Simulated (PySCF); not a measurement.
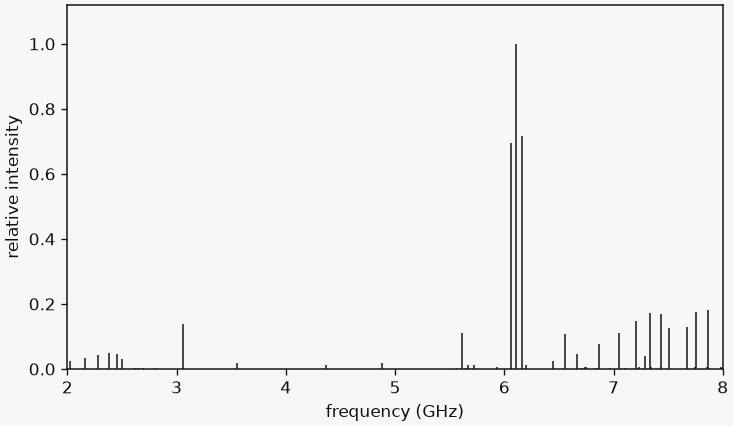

Simulated rotational absorption lines between 2 and 8 GHz at 2 K: rigid rotor with the equilibrium constants and dipole of one optimised conformer (PBE0-D3(BJ)/def2-SVP, PySCF 2.14.0), commonest isotopes; no centrifugal distortion, hyperfine structure, internal rotation or nuclear-spin weights; lines within 1 MHz of each other are summed.

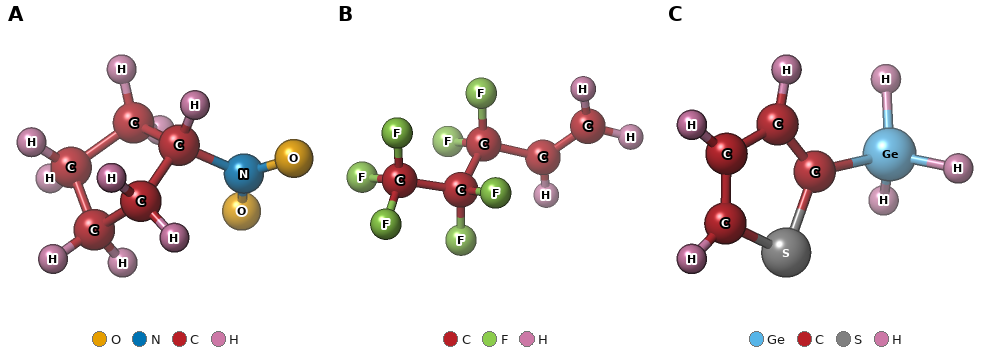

> Which molecule gives this spectrum? The candidates are drawn in the second picture.

Structure A, C₅H₉NO₂, SMILES O=[N+]([O-])C1CCCC1. Rotational constants A, B, C = 4.057, 1.553, 1.501 GHz, |μa|, |μb|, |μc| = 3.31, 0.31, 1.64 D.

Known limits of this run: coarse grid, loose stop and no frequency check, small forces are noise and the end may be a saddle.

Cost: 3 timed runs behind this (PBE0-D3(BJ)/def2-SVP geometry optimisation; inputs of 12 to 17 atoms) took 83 s to 7.9 min of wall time each, on one thread of Intel Xeon Platinum 8488C or Intel Xeon at 2.7 GHz. The hosts were shared, so the times are rough.
